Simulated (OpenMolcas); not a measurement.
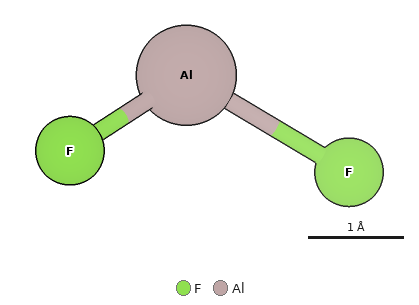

Fig. 1: The input geometry (ball-and-stick view, seen at an oblique angle). Sticks mark near contacts. Bond lengths as drawn: Al–F 1.65 to 2.06 Å.

**Single-point calculation, with input and output: AlF$_{2}$**

System: AlF$_{2}$, multiplicity 2, SMILES [F][Al][F].
Method: HF/STO-3G, UHF (OpenMolcas 26.06).

A bond length was changed on purpose from its optimised value.

### The input
```
&GATEWAY
  BasLib=$CurrDir
  Coord
  3
  bohr
  F      1.07539778    -3.34550499     0.20635620
  Al     0.73453654     0.52043057     0.46336085
  F     -1.76216961     1.92941037    -0.74606387
  Basis=STO-3G
  Group=NoSym

&SEWARD

&SCF
  UHF
  Spin=2
  Thresholds=1e-10 1e-07 1e-07 1e-05
  PrOrbitals=1 1
```

Machine: 1 thread of Arm Neoverse V1, 24 GiB of memory available, shared host.

Launch command:
```bash
export MOLCAS_MEM=1860
pymolcas run.input > run.log
```

### What the program printed
```
--- Start Module: gateway ---

                                              &GATEWAY

                       available to each process: 1.9 GB of memory, 1 thread

 Basis Set     1 Label: F.STO-3G
 Basis set is read from library:.
 basistype.tbl is not found

 Basis Set     2 Label: AL.STO-3G
 Basis set is read from library:.
 basistype.tbl is not found

 Basis Set     3 Label: F.STO-3G
 Basis set is read from library:.
 basistype.tbl is not found

++    Symmetry information:
      ---------------------

                    Character Table for C1

                             E
                    a        1  x, y, xy, Rz, z, xz, Ry, yz, Rx, I
--

++    Basis set information:
      ----------------------

      Basis set label: F.STO-3G.........

      Electronic valence basis set:
      ------------------
      Associated Effective Charge   9.000000 au
      Associated Actual Charge      9.000000 au
      Nuclear Model: Point charge

      Shell  nPrim  nBasis  Cartesian Spherical Contaminant
         s       6       2        X
         p       3       1        X

      Basis set label: AL.STO-3G.........

      Electronic valence basis set:
      ------------------
      Associated Effective Charge  13.000000 au
      Associated Actual Charge     13.000000 au
      Nuclear Model: Point charge

      Shell  nPrim  nBasis  Cartesian Spherical Contaminant
         s       9       3        X
         p       6       2        X

      Basis set label: F.STO-3G.........

      Electronic valence basis set:
      ------------------
      Associated Effective Charge   9.000000 au
      Associated Actual Charge      9.000000 au
      Nuclear Model: Point charge

      Shell  nPrim  nBasis  Cartesian Spherical Contaminant
         s       6       2        X
         p       3       1        X
--

++    Molecular structure info:
      -------------------------

                    ************************************************
                    **** Cartesian Coordinates / bohr, angstrom ****
                    ************************************************

     Center  Label                x              y              z                     x              y              z
        1      F1               1.075398      -3.345505       0.206356              0.569076      -1.770365       0.109199
        2      AL2              0.734537       0.520431       0.463361              0.388700       0.275400       0.245200
        3      F3              -1.762170       1.929410      -0.746064             -0.932500       1.021000      -0.394800

                    ***************************************
                    *    InterNuclear Distances / bohr    *
                    ***************************************

               1 F1            2 AL2           3 F3
    1 F1       0.000000
    2 AL2      3.889434        0.000000
    3 F3       6.064951        3.111507        0.000000

                    *******************************************
                    *    InterNuclear Distances / angstrom    *
                    *******************************************

               1 F1            2 AL2           3 F3
    1 F1       0.000000
    2 AL2      2.058200        0.000000
    3 F3       3.209434        1.646538        0.000000
--

            Nuclear Potential Energy             81.03928719 au

--- Stop Module: gateway /rc=_RC_ALL_IS_WELL_ ---

--- Start Module: seward ---

                                              &SEWARD

                       available to each process: 1.9 GB of memory, 1 thread

               SEWARD will generate:
                  Multipole Moment integrals up to order  2
                  Kinetic Energy integrals
                  Nuclear Attraction integrals (point charge)
                  One-Electron Hamiltonian integrals
                  Velocity integrals
                  Orbital angular momentum around (  0.1042  -0.1979   0.0346 )
                  Velocity quadrupole around (  0.1042  -0.1979   0.0346 )
                  Two-Electron Repulsion integrals

                   Integrals are discarded if absolute value <: 1.00E-14
                   Integral cutoff threshold is set to       <: 1.00E-16

            Nuclear Potential Energy             81.03928719 au

      Basis set specifications :
      Symmetry species         a
      Basis functions           19

--- Stop Module: seward /rc=_RC_ALL_IS_WELL_ ---

--- Start Module: scf ---

                                                &SCF

                       available to each process: 1.9 GB of memory, 1 thread

++    Input section:
      --------------

      Header of the integral files:

      Cartesian coordinates in angstrom:
      -----------------------------------------------------
      No.  Label        X            Y            Z
      -----------------------------------------------------
       1   F1         0.56907600  -1.77036500   0.10919900
       2   AL2        0.38870000   0.27540000   0.24520000
       3   F3        -0.93250000   1.02100000  -0.39480000
      -----------------------------------------------------
      Nuclear repulsion energy =   81.03928719
--

++    Orbital specifications:
      -----------------------

      Symmetry species               1
                                     a
      Frozen orbitals                0
      Occupied orbitals alpha       16
      Occupied orbitals beta        15
      Secondary orbitals alpha       3
      Secondary orbitals beta        4
      Deleted orbitals               0
      Total number of orbitals      19
      Number of basis functions     19
--

      Molecular charge                           0.000

++    Optimization specifications:
      ----------------------------

      SCF Algorithm: Conventional USCF
      D(i)-D(i-1) density differences are used
      Number of density matrices in core                 5
      Maximum number of NDDO SCF iterations            400
      Maximum number of HF SCF iterations              400
      Threshold for SCF energy change             1.00E-10
      Threshold for density matrix                1.00E-07
      Threshold for Fock matrix                   1.00E-07
      Threshold for linear dependence             1.00E-09
      Threshold at which DIIS is turned on        1.50E-01
      Maximum depth in the DIIS procedure                5
      Maximum depth in the BFGS Hessian update          30
      Threshold at which QNR/C2DIIS is turned on  7.50E-02
      Threshold for Norm(delta) (QNR/C2DIIS)      1.00E-05
      All orbitals punched on: UHFORB
--

      Input vectors read from INPORB
      Orbital file label: *Guess orbitals

++ Convergence information
                               UHF SCF        iterations: Energy and convergence statistics

Iter     Tot. SCF        One-elec.       Two-elec.     Energy      Max Dij or  Max Fij      DNorm      TNorm      AccCon     Time
         Energy          Energy          Energy        Change      Delta Norm                                                in Sec.
   1  -434.601897594  -779.574032800   263.932848013   0.00E+00    6.23E-01*   1.70E-01*    8.48E+00   7.52E+01   None         0.
   2  -434.977872036  -776.533097686   260.515938457  -3.76E-01*   2.02E-01*   8.06E-02*    2.94E+00   7.51E+01   EDIIS        0.
   3  -435.023647425  -777.029930621   260.966996002  -4.58E-02*   1.12E-01*   4.07E-02*    8.13E-01   7.50E+01   EDIIS        0.
   4  -435.034780307  -776.840644213   260.766576712  -1.11E-02*   6.04E-02*   2.90E-02*    3.54E-01   7.50E+01   c2DIIS       0.
   5  -435.040488008  -776.829093615   260.749318414  -5.71E-03*   9.56E-02*   1.56E-02*    2.13E-01   7.50E+01   QNRc2DIIS    0.
   6  -435.043053903  -776.787737249   260.705396153  -2.57E-03*   5.49E-01*   1.28E-02*    1.41E-01   7.50E+01   QNRc2DIIS    0.
   7  -435.046307311  -776.622274852   260.536680348  -3.25E-03*   2.40E-01*   1.46E-02*    8.34E-01   7.50E+01   QNRc2DIIS    0.
   8  -435.048104868  -776.690085698   260.602693636  -1.80E-03*   1.52E-02*   4.74E-03*    3.75E-01   7.50E+01   QNRc2DIIS    0.
   9  -435.048204550  -776.686287311   260.598795568  -9.97E-05*   8.99E-02*   4.18E-03*    2.37E-02   7.50E+01   QNRc2DIIS    0.
  10  -435.048485458  -776.666421503   260.578648851  -2.81E-04*   3.73E-03*   2.73E-04*    1.44E-01   7.50E+01   QNRc2DIIS    0.
  11  -435.048486341  -776.667044437   260.579270903  -8.82E-07*   1.55E-03*   1.22E-04*    6.09E-03   7.50E+01   QNRc2DIIS    0.
  12  -435.048486614  -776.666614000   260.578840193  -2.73E-07*   1.78E-03*   7.48E-05*    2.59E-03   7.50E+01   QNRc2DIIS    0.
  13  -435.048486691  -776.666076522   260.578302638  -7.67E-08*   5.88E-04*   7.58E-05*    2.79E-03   7.50E+01   QNRc2DIIS    0.
  14  -435.048486740  -776.666179031   260.578405097  -4.92E-08*   1.80E-03*   6.05E-05*    9.20E-04   7.50E+01   QNRc2DIIS    0.
  15  -435.048486827  -776.666125706   260.578351686  -8.73E-08*   4.08E-04*   1.95E-05*    2.86E-03   7.50E+01   QNRc2DIIS    0.
  16  -435.048486833  -776.666039142   260.578265116  -6.22E-09*   1.65E-05*   3.07E-06*    6.72E-04   7.50E+01   QNRc2DIIS    0.
  17  -435.048486833  -776.666041464   260.578267437  -7.96E-11    1.47E-05*   1.44E-06*    2.93E-05   7.50E+01   QNRc2DIIS    0.
  18  -435.048486834  -776.666039387   260.578265360  -3.10E-11    6.28E-06    4.58E-07*    2.59E-05   7.50E+01   QNRc2DIIS    0.
  19  -435.048486834  -776.666039218   260.578265191  -3.75E-12    1.14E-06    1.46E-07*    1.10E-05   7.50E+01   QNRc2DIIS    0.
  20  -435.048486834  -776.666039301   260.578265274   0.00E+00    3.77E-07    3.77E-08     2.04E-06   7.50E+01   QNRc2DIIS    0.

       Convergence after  20 Iterations
--

 *****************************************************************************************************************************
 *                                             SCF/KS-DFT Program, Final results                                             *
 *                                                       Final Results                                                       *
 *****************************************************************************************************************************

::    Total SCF energy                               -435.0484868335
      One-electron energy                            -776.6660393007
      Two-electron energy                             260.5782652739
      Nuclear repulsion energy                         81.0392871933
      Kinetic energy (interpolated)                   430.9908404088
      Virial theorem                                    1.0094146929
      Total spin, S(S+1)                                0.8625600059
      Total spin, S                                     0.5547796006
      Max non-diagonal density matrix element           0.0000002225
      Max non-diagonal Fock matrix element              0.0000000332

      All orbitals with orbital energies smaller than  E(LUMO)+0.5 are printed

++    Molecular orbitals:
      -------------------

      Title: UHF orbitals (alpha)

      Molecular orbitals for symmetry species 1: a

          Orbital            1         2         3         4         5         6         7         8         9        10
          Energy          -57.7243  -25.8237  -25.7224   -4.6782   -2.9032   -2.8947   -2.8902   -1.4100   -1.3533   -0.5236
          Occ. No.          1.0000    1.0000    1.0000    1.0000    1.0000    1.0000    1.0000    1.0000    1.0000    1.0000

          Orbital           11        12        13        14        15        16        17        18        19
          Energy           -0.4441   -0.4240   -0.4228   -0.3682   -0.3658   -0.1940    0.3534    0.4462    0.6414
          Occ. No.          1.0000    1.0000    1.0000    1.0000    1.0000    1.0000    0.0000    0.0000    0.0000

--

      All orbitals with orbital energies smaller than  E(LUMO)+0.5 are printed

++    Molecular orbitals:
      -------------------

      Title: UHF orbitals (beta)

      Molecular orbitals for symmetry species 1: a

          Orbital            1         2         3         4         5         6         7         8         9        10
          Energy          -57.7199  -25.8039  -25.7202   -4.6694   -2.8971   -2.8913   -2.8842   -1.3423   -1.2884   -0.4328
          Occ. No.          1.0000    1.0000    1.0000    1.0000    1.0000    1.0000    1.0000    1.0000    1.0000    1.0000

          Orbital           11        12        13        14        15        16        17        18        19
          Energy           -0.3906   -0.3850   -0.3634   -0.3612   -0.2169    0.2653    0.3780    0.5187    0.6830
          Occ. No.          1.0000    1.0000    1.0000    1.0000    1.0000    0.0000    0.0000    0.0000    0.0000

--

++    Molecular charges:
      ------------------

      Mulliken charges per centre and basis function type
      ---------------------------------------------------

                            F1                      AL2                     F3
                     alpha        beta       alpha        beta       alpha        beta
      1s           1.9935      1.9935      2.8562      2.6534      1.9790      1.9772
      2px          0.9940      0.9924      1.2503      1.1239      0.8917      0.8337
      2pz          0.9943      0.9813      1.1212      1.0661      0.9374      0.9219
      2py          0.9427      0.3055      1.1162      1.2087      0.9236      0.9424
      Total        4.9245      4.2727      6.3438      6.0520      4.7316      4.6753
      Total              9.1973                 12.3959                  9.4069

      Charge           -0.1973                  0.6041                 -0.4069

      Total electronic charge=   31.000000

      Total            charge=   -0.000000
--

++    Molecular orbitals:
      -------------------

      Title: Natural orbitals

      Molecular orbitals for symmetry species 1: a

          Orbital            1         2         3         4         5         6         7         8         9        10
          Energy          -57.7221  -25.8138  -25.7213   -4.6735   -2.8938   -2.8607   -2.8906   -1.3434   -1.3312   -0.4122
          Occ. No.          2.0000    2.0000    2.0000    2.0000    2.0000    2.0000    2.0000    2.0000    2.0000    2.0000

          Orbital           11        12        13        14        15        16        17        18        19
          Energy           -0.4029   -0.3988   -0.4013   -0.4136   -0.3082   -0.0048    0.4625    0.6525    0.3657
          Occ. No.          2.0000    2.0000    1.9999    1.9993    1.9429    1.0000    0.0571    0.0007    0.0001

--

++    Molecular properties:
      ---------------------

      Charge (e):
                      =   -0.0000
      Dipole Moment (debye):
      Origin of the operator (angstrom)=    0.0551   -0.1047    0.0183
                   X=  1.1728E+00               Y=  9.2676E-01               Z=  7.5066E-01           Total=  1.6727E+00
      Quadrupole Moment (debye*angstrom):
      Origin of the operator (angstrom)=    0.0551   -0.1047    0.0183
                  XX= -1.8387E+01              XY=  3.5240E+00              XZ= -1.7037E+00              YY= -1.9839E+01
                  YZ=  1.3276E+00              ZZ= -1.5331E+01
      In traceless form (debye*angstrom)
                  XX= -8.0197E-01              XY=  5.2860E+00              XZ= -2.5555E+00              YY= -2.9799E+00
                  YZ=  1.9914E+00              ZZ=  3.7818E+00
--

--- Stop Module: scf /rc=_RC_ALL_IS_WELL_ ---

.##################.
.# Happy landing! #.
.##################.

    Timing: Wall=1.68 User=1.29 System=0.38
```

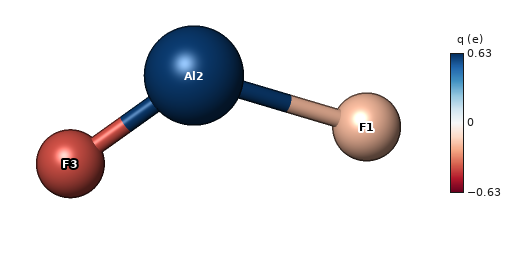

Fig. 2: Mulliken charges, as the colour of each atom (ball-and-stick view, seen at an oblique angle; atoms are numbered from 1 in the order of the input). By element: F −0.41 to −0.20 and Al +0.60 e.

### Key numbers

- outcome: converged
- total energy: −435.048487 hartree
- basis functions: 19
- ⟨S²⟩: 0.863
- dipole moment: 1.67 debye
- wall time: 1.9 s
- peak memory: 0.37 GiB

### Notes

The record of the run, not the program, notes: spin contamination. ⟨S²⟩ is 0.86 against 0.75 for a pure state: the solution is spin-contaminated.
